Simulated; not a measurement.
**Redistribution: CBrF3 + CH4O → CHF3O + CH3Br**

Species: CBrF3 (bromofluoroform) `FC(F)(F)Br`, singlet; CH4O (methanol) `CO`, singlet; CHF3O `OC(F)(F)F`, singlet; CH3Br (bromomethane) `CBr`, singlet. The partners trade Br for OH; both sit on C, so the bond types are kept.

Shapes, held fixed at every level: PBE0-D4/def2-TZVP. Programs: an electronic-structure code. The zero-point and thermal change to 298 K, harmonic and unscaled (PBE0-D4/def2-TZVP), is +0.1 kJ/mol.

```csv
level,kind,ΔH(298 K) (kJ/mol),less CCSD(T)/def2-TZVPP
HF/def2-SVP,Hartree–Fock,-129.4,-30.4
B3LYP-D4/def2-TZVPP,global hybrid,-88.8,+10.2
PBE0-D4/def2-TZVPP,global hybrid,-94.5,+4.5
wB97M-V/def2-TZVPP,range-separated hybrid,-95.1,+3.9
CCSD(T)/def2-SVP,coupled cluster or CI,-110.7,-11.7
CCSD/def2-SVP,coupled cluster or CI,-112.9,-13.9
CCSD/def2-TZVPP,coupled cluster or CI,-101.6,-2.6
CCSD(T)/def2-TZVPP,coupled cluster or CI,-99.0,0.0
```

The highest level, CCSD(T)/def2-TZVPP, gives ΔH(298 K) = -99.0 kJ/mol; the levels span -129.4 to -88.8. The column of differences is taken from that level and isn't an error. No measured value is set beside it here. Relativity is left out for Br. Outer-core shells of Br are correlated in most correlated rows, in sets that cover them unevenly.

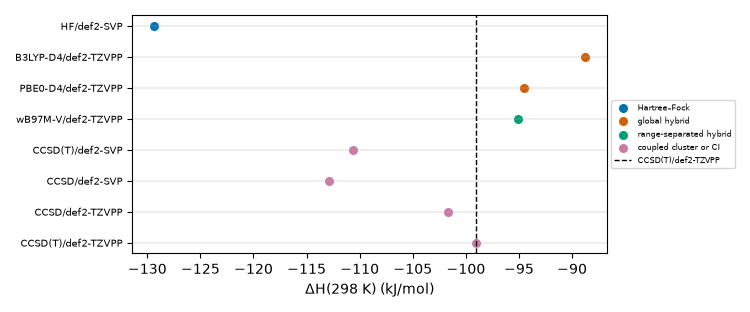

The values of the table, level by level.

Run times: 24 timed runs behind this (inputs of 5 to 6 atoms) took 0.55 to 60 s of wall time each (median 3.7 s), on 2 to 4 threads of Arm Neoverse V2 (where recorded). Of these: CCSD(T)/def2-SVP single point (4 runs), 0.55 to 2.5 s each; PBE0-D4/def2-TZVP vibrational analysis (4 runs), 26 to 60 s each. This isn't a like-for-like benchmark. Some hosts were shared with other jobs. The program was a development build.
